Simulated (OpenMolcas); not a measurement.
**Run report: H$_{2}$O$_{2}$ (charge +1), single-point calculation**

H$_{2}$O$_{2}$, charge +1, multiplicity 2, computed with CASPT2/STO-3G (OpenMolcas 26.06).

The geometry is that of the parent species in another charge or spin state. The geometry comes from this level: PBE0-D4/def2-TZVP.

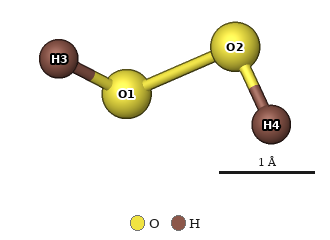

*The structure as given in the input (ball-and-stick view, seen at a tilt; atoms are numbered from 1 in the order of the input).*

## The input
```
* H2O2 CASPT2
&GATEWAY
BasLib=$CurrDir
Coord=geom.xyz
Basis=STO-3G
Group=NoSym
&SEWARD
&RASSCF
FileOrb=$CurrDir/step2.RasOrb
Spin=2
Nactel=3 0 0
Inactive=7
Ras2=3
OrbListing=Nothing
OrbAppear=Compact
&CASPT2
Imaginary=0.1
Frozen=2
```

## File geom.xyz
```
4

O     -0.486800    -0.581100     0.030600
O      0.048300     0.728400     0.206900
H      0.186400    -1.117000     0.467400
H      0.252100     0.969800    -0.704900
```

Hardware: 1 thread of Intel Xeon @ 2.50GHz (Skylake/Cascade Lake), 176 GiB of memory available, shared host.

Launched with:
```bash
export MOLCAS_MEM=1860
pymolcas step3.inp > step3.log
```

## Output
```
--- Start Module: gateway ---

                                              &GATEWAY

                       available to each process: 1.9 GB of memory, 1 thread

 Basis Set     1 Label: O.STO-3G
 Basis set is read from library:.
 basistype.tbl is not found

 Basis Set     2 Label: H.STO-3G
 Basis set is read from library:.
 basistype.tbl is not found

++    Symmetry information:
      ---------------------

                    Character Table for C1

                             E
                    a        1  x, y, xy, Rz, z, xz, Ry, yz, Rx, I
--

++    Basis set information:
      ----------------------

      Basis set label: O.STO-3G.........

      Electronic valence basis set:
      ------------------
      Associated Effective Charge   8.000000 au
      Associated Actual Charge      8.000000 au
      Nuclear Model: Point charge

      Shell  nPrim  nBasis  Cartesian Spherical Contaminant
         s       6       2        X
         p       3       1        X

      Basis set label: H.STO-3G.........

      Electronic valence basis set:
      ------------------
      Associated Effective Charge   1.000000 au
      Associated Actual Charge      1.000000 au
      Nuclear Model: Point charge

      Shell  nPrim  nBasis  Cartesian Spherical Contaminant
         s       3       1        X
--

++    Molecular structure info:
      -------------------------

                    ************************************************
                    **** Cartesian Coordinates / bohr, angstrom ****
                    ************************************************

     Center  Label                x              y              z                     x              y              z
        1      O1              -0.919919      -1.098120       0.057826             -0.486800      -0.581100       0.030600
        2      O2               0.091274       1.376477       0.390984              0.048300       0.728400       0.206900
        3      H3               0.352245      -2.110824       0.883258              0.186400      -1.117000       0.467400
        4      H4               0.476400       1.832656      -1.332068              0.252100       0.969800      -0.704900

                    ***************************************
                    *    InterNuclear Distances / bohr    *
                    ***************************************

               1 O1            2 O2            3 H3            4 H4
    1 O1       0.000000
    2 O2       2.693906        0.000000
    3 H3       1.823543        3.531530        0.000000
    4 H4       3.531425        1.823549        4.524834        0.000000

                    *******************************************
                    *    InterNuclear Distances / angstrom    *
                    *******************************************

               1 O1            2 O2            3 H3            4 H4
    1 O1       0.000000
    2 O2       1.425554        0.000000
    3 H3       0.964977        1.868805        0.000000
    4 H4       1.868749        0.964981        2.394439        0.000000

                    **************************************
                    *    Valence Bond Angles / degree    *
                    **************************************
                          Atom centers                 Phi
                      2 O2       1 O1       3 H3       101.09
                      1 O1       2 O2       4 H4       101.08

           ***************************************************************
           *              Valence Dihedral Angles / degree               *
           ***************************************************************
                    Atom centers                       Phi1     Phi2     Theta
           3 H3       1 O1       2 O2       4 H4        101.09   101.08   113.39
--

            Nuclear Potential Energy             37.28311876 au

--- Stop Module: gateway /rc=_RC_ALL_IS_WELL_ ---

--- Start Module: seward ---

                                              &SEWARD

                       available to each process: 1.9 GB of memory, 1 thread

               SEWARD will generate:
                  Multipole Moment integrals up to order  2
                  Kinetic Energy integrals
                  Nuclear Attraction integrals (point charge)
                  One-Electron Hamiltonian integrals
                  Velocity integrals
                  Orbital angular momentum around ( -0.3652   0.1227   0.1978 )
                  Velocity quadrupole around ( -0.3652   0.1227   0.1978 )
                  Two-Electron Repulsion integrals

                   Integrals are discarded if absolute value <: 1.00E-14
                   Integral cutoff threshold is set to       <: 1.00E-16

            Nuclear Potential Energy             37.28311876 au

      Basis set specifications :
      Symmetry species         a
      Basis functions           12

--- Stop Module: seward /rc=_RC_ALL_IS_WELL_ ---

--- Start Module: rasscf ---

                                              &RASSCF

                       available to each process: 1.9 GB of memory, 1 thread

      Header of the ONEINT file:
      --------------------------

      OrdInt status: non-squared

      Cartesian coordinates in angstrom:
      -----------------------------------------------------
      No.  Label        X            Y            Z
      -----------------------------------------------------
       1   O1        -0.48680000  -0.58110000   0.03060000
       2   O2         0.04830000   0.72840000   0.20690000
       3   H3         0.18640000  -1.11700000   0.46740000
       4   H4         0.25210000   0.96980000  -0.70490000
      -----------------------------------------------------
      Nuclear repulsion energy =   37.28311876

++    Wave function specifications:
      -----------------------------

      Number of closed shell electrons          14
      Number of electrons in active shells       3
      Max number of holes in RAS1 space          0
      Max nr of electrons in RAS3 space          0
      Number of inactive orbitals                7
      Number of active orbitals                  3
      Number of secondary orbitals               2
      Spin quantum number                      0.5
      State symmetry                             1
--

++    Orbital specifications:
      -----------------------

      Symmetry species                           1
                                                 a
      Frozen orbitals                            0
      Inactive orbitals                          7
      Active orbitals                            3
      RAS1 orbitals                              0
      RAS2 orbitals                              3
      RAS3 orbitals                              0
      Secondary orbitals                         2
      Deleted orbitals                           0
      Number of basis functions                 12
--

++    CI expansion specifications:
      ----------------------------

      Number of CSFs                             8
      Number of determinants                     9
      Number of root(s) required                 1
      Root chosen for geometry opt.              1
      CI root used                               1

      highest root included in the CI            1
      max. size of the explicit Hamiltonian      8
--

++    Optimization specifications:
      ----------------------------

      RASSCF algorithm: Conventional
      Maximum number of macro iterations       200
      Maximum number of SX iterations          100
      Threshold for RASSCF energy            1.000E-08
      Threshold for max MO rotation          1.000E-01
      Threshold for max BLB element          1.000E-04
      Level shift parameter                  5.000E-01
      Make Quasi-Newton update
--

      The MO-coefficients are taken from the file:
      step2.RasOrb
      Title: RASSCF average (pseudo-natural) orbitals

      Total molecular charge    1.00

      ************************************************************************************************************************
      *                                            Wave function control section                                             *
      ************************************************************************************************************************

                                         RASSCF iterations: Energy and convergence statistics
                                         ----------------------------------------------------

          iter iter root      energy       change     param      element    value   shift minimum  type update hh:mm:ss
 Nr of preliminary CI iterations:   1
        1   1    3    1  -148.50265748    0.00E+00   9.21E-06    6  10 1 -1.64E-05   0.31   0.00    SX    NO    0:00:00
        2   1    3    1  -148.50265748   -3.52E-10   6.03E-06    6  10 1 -9.55E-06   0.31   0.00    SX    NO    0:00:00
        3   1    3    1  -148.50265748   -1.05E-10   4.09E-06    6  10 1 -5.67E-06   0.31   0.00    SX    NO    0:00:00
        4   1    3    1  -148.50265748   -3.85E-11   2.88E-06    6  10 1 -3.40E-06   0.31   0.00    SX    NO    0:00:00
      Convergence after  4 iterations
        5   1    3    1  -148.50265748   -1.62E-11   2.88E-06    6  10 1 -2.08E-06   0.31   0.00    SX    NO    0:00:00

      ************************************************************************************************************************
                                                      Wave function printout:
                       occupation of active orbitals, and spin coupling of open shells (u,d: Spin up or down)
      ************************************************************************************************************************

      Note: transformation to natural orbitals
      has been made, which may change the order of the CSFs.

      printout of CI-coefficients larger than  0.05 for root  1
      energy=    -148.502657
      conf/sym  111     Coeff  Weight
             1  2u0  -0.98219 0.96469
             4  udu   0.05933 0.00352
             8  0u2  -0.17089 0.02921

      Natural orbitals and occupation numbers for root  1
      sym 1:   1.934344   1.000922   0.064734

      ************************************************************************************************************************
      *                                                    Final results                                                     *
      ************************************************************************************************************************

++    Final optimization conditions:
      ------------------------------

      Average CI energy                            -148.50265748
      RASSCF energy for state  1                   -148.50265748
      Super-CI energy                                -0.00000000
      RASSCF energy change                           -0.00000000
      Max change in MO coefficients               1.817E-06
      Max non-diagonal density matrix element     2.881E-06
      Maximum BLB matrix element                 -2.076E-06
      (orbital pair   6,  10 in symmetry   1)
      Norm of electronic gradient            2.700E-06
--

      Final state energy(ies):
      ------------------------

::    RASSCF root number  1 Total energy:   -148.50265748
      Von Neumann Entropy (Root   1) =  0.70657

      Mulliken population analysis for root number:  1
      -----------------------------------------------

++    Molecular charges:
      ------------------

      Mulliken charges per centre
      ---------------------------

                O1      O2      H3      H4
      Total    7.7640  8.0342  0.5554  0.6464

      N-E      0.2360 -0.0342  0.4446  0.3536

      Total electronic charge=   17.000000

      Total            charge=    1.000000
--

      Expectation values of various properties for root number:  1
      -----------------------------------------------------------

++    Molecular properties:
      ---------------------

      Charge (e):
                      =    1.0000
      Dipole Moment (debye):
      Origin of the operator (angstrom)=   -0.1933    0.0649    0.1047
                   X=  1.5087E+00               Y= -1.8613E+00               Z= -8.9367E-01           Total=  2.5572E+00
      Center of Charge (angstrom)
                     X=    0.12084346               Y=   -0.32258975               Z=   -0.08138434
      Quadrupole Moment (debye*angstrom):
      Origin of the operator (angstrom)=   -0.1933    0.0649    0.1047
                  XX= -9.0430E+00              XY= -2.9420E-01              XZ= -7.4153E-01              YY= -4.6979E+00
                  YZ= -2.6295E+00              ZZ= -7.7075E+00
      In traceless form (debye*angstrom)
                  XX= -2.8403E+00              XY= -4.4130E-01              XZ= -1.1123E+00              YY=  3.6774E+00
                  YZ= -3.9443E+00              ZZ= -8.3703E-01
--

      Mulliken spin population analysis for root number:  1
      ---------------------------------------------------

++    Molecular charges:
      ------------------

      Mulliken spin population per centre
      ---------------------------

                O1      O2      H3      H4
      Total    0.9960 -0.0064  0.0007  0.0097

      Total electronic spin=    1.000000
--

      Average orbitals are written to the RASORB file
      Natural orbitals for root   1 are written to the RASORB.1 file
      Spin density orbitals for root   1 are written to the SPDORB.1 file

--- Stop Module: rasscf /rc=_RC_ALL_IS_WELL_ ---

--- Start Module: caspt2 ---

                                              &CASPT2

                       available to each process: 1.9 GB of memory, 1 thread

 ###############################################################################
 ###    WARNING: User changed nr of frozen orbitals.                         ###
 ###############################################################################

++    Wave function specifications:
      -----------------------------

      Number of closed shell electrons          10
      Number of electrons in active shells       3
      Max number of holes in RAS1 space          0
      Max number of electrons in RAS3 space      0
      Number of inactive orbitals                5
      Number of active orbitals                  3
      Number of secondary orbitals               2
      Spin quantum number                      0.5
      State symmetry                             1
      Number of CSFs                             8
      Number of CASSCF root(s) available         1
      CASPT2 state passed to geometry opt.       1
      A file JOBMIX will be created
      This is a CASSCF or RASSCF reference function
--

++    Orbital specifications:
      -----------------------

      Symmetry species                           1
                                                 a
      Frozen orbitals                            2
      Inactive orbitals                          5
      Active orbitals                            3
      Secondary orbitals                         2
      Deleted orbitals                           0
      Number of basis functions                 12
--

++    CASPT2 specifications:
      ----------------------

      Type of calculation                        SS-CASPT2
      Fock operator                              state-specific
      IPEA shift                                 0.25
      Real shift                                 0.00
      Imaginary shift                            0.10
      The input orbitals will be transformed to quasi-canonical
--

--------------------------------------------------------------------------------
 Estimated memory requirements:
  POLY3 :                   250248
  RHS:                      250848
  SIGMA :                   250720
  PRPCTL:                        0
 Available workspace:    232491018

++ CASPT2 computation for group   1

********************************************************************************
 Multi-State initialization phase begins for group   1
--------------------------------------------------------------------------------
********************************************************************************
 Compute H0 matrices for state    1
--------------------------------------------------------------------------------
--------------------------------------------------------------------------------
 H0 matrices have been computed.

********************************************************************************
  CASPT2 EQUATION SOLUTION
--------------------------------------------------------------------------------

  Total nr of CASPT2 parameters:
   Before reduction:         775
   After  reduction:         575

 Variance of |WF0>:       0.1226973009

 The contributions to the second order correlation energy in atomic units.
-----------------------------------------------------------------------------------------------------------------------------
  IT.      VJTU        VJTI        ATVX        AIVX        VJAI        BVAT        BJAT        BJAI        TOTAL       RNORM
-----------------------------------------------------------------------------------------------------------------------------
   1    -0.007848   -0.003623   -0.000013   -0.010203   -0.003710   -0.000122   -0.000844   -0.022509   -0.048871    0.002329
   2    -0.007961   -0.003631   -0.000013   -0.010262   -0.003718   -0.000125   -0.000849   -0.022532   -0.049090    0.000181
   3    -0.007962   -0.003630   -0.000013   -0.010263   -0.003719   -0.000125   -0.000848   -0.022531   -0.049091    0.000019
   4    -0.007962   -0.003630   -0.000013   -0.010263   -0.003719   -0.000125   -0.000848   -0.022531   -0.049090    0.000002
-----------------------------------------------------------------------------------------------------------------------------

  FINAL CASPT2 RESULT:

      Reference energy:        -148.5026574815
      E2 (Non-variational):      -0.0490903515
      Shift correction:          -0.0001105767
      E2 (Variational):          -0.0492009282
      Total energy:            -148.5518584096
      Residual norm:              0.0000001813
      Reference weight:           0.97877

      Contributions to the CASPT2 correlation energy
      Active & Virtual Only:         -0.0001375321
      One Inactive Excited:          -0.0190725091
      Two Inactive Excited:          -0.0298803103

++ Denominators, etc.
--------------------------------------------------------------------------------------------------------------
 Report on small energy denominators, large coefficients, and large energy contributions.
CASE  SYMM ACTIVE-MIX  NON-ACTIVE INDICES          DENOMINATOR     RHS VALUE       COEFFICIENT     CONTRIBUTION
VJTU     1  Mu1.0004  In1.006                       1.38968012     -0.07228681      0.05173834     -0.00374000
VJTU     1  Mu1.0005  In1.006                       1.46125536     -0.04644549      0.03154365     -0.00146506
VJTU     1  Mu1.0001  In1.007                       0.23763563     -0.00234480      0.00878825     -0.00002061
VJTU     1  Mu1.0004  In1.007                       1.22622190      0.04232161     -0.03452775     -0.00146127
AIVX     1  Mu1.0008  In1.005 Se1.011               2.30006047     -0.06566857      0.02742224     -0.00180078
AIVX     1  Mu1.0008  In1.006 Se1.012               2.30251842     -0.06095892      0.02567032     -0.00156483
BJAIP    1  Se1.011 In1.005 Se1.011 In1.005         2.48826376      0.10143932     -0.04051036     -0.00410934
BJAIP    1  Se1.012 In1.006 Se1.012 In1.006         2.49317965      0.13051972     -0.05238352     -0.00683708
--

   (Skipping property calculation,
    use PROP keyword to activate)
--

  Total CASPT2 energies:
::    CASPT2 Root  1     Total energy:   -148.55185841

  A NEW JOBIPH FILE NAMED 'JOBMIX' IS PREPARED.
********************************************************************************
--- Stop Module: caspt2 /rc=_RC_ALL_IS_WELL_ ---

.##################.
.# Happy landing! #.
.##################.

    Timing: Wall=2.02 User=1.51 System=0.40
```

## Results in brief

- outcome: converged
- total energy: −148.551858 hartree
- CASSCF energy: −148.502657 hartree
- basis functions: 12
- wall time: 2.3 s
- peak memory: 0.37 GiB
